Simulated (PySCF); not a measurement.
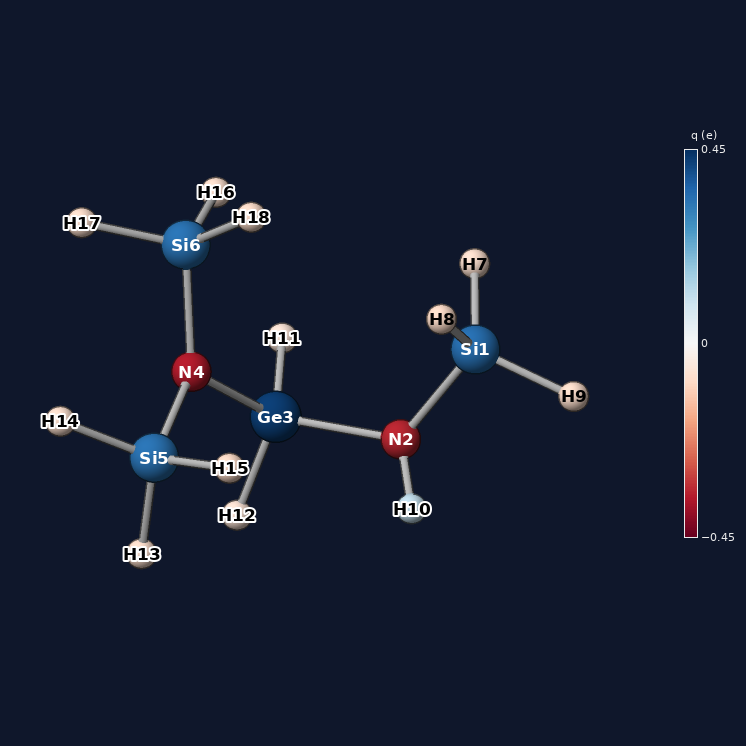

Atoms are coloured by their Hirshfeld charges. The computed structure is the end point of a GFN2-xTB optimisation. No frequency run is at hand to confirm it as a minimum. Properties computed with PBE0/pcSseg-1, gas phase (PySCF 2.14.0).

Q: Which atom carries the highest charge (most positive or least negative)?

A: Ge3 (0.42 e).

Q: And the lowest?

A: N4 (−0.35 e).

Give the Hirshfeld charges atom by atom.

```csv
atom,value (e)
Si1,0.34
N2,−0.34
Ge3,0.42
N4,−0.35
Si5,0.33
Si6,0.33
H7,−0.08
H8,−0.09
H9,−0.08
H10,0.11
H11,−0.06
H12,−0.06
H13,−0.08
H14,−0.08
H15,−0.09
H16,−0.08
H17,−0.08
H18,−0.08
```

The geometry is semi-empirical. Around Ge, Si such bond lengths and angles can be off by a tenth of an ångström or more and by several degrees, and values that hang on the shape move with them.

The PBE0/pcSseg-1 NMR shielding run behind this (18 atoms in its input) took 76 s of wall time on one thread of Arm Neoverse N1, with a peak memory of 0.87 GiB. The host was shared, so the time is rough.
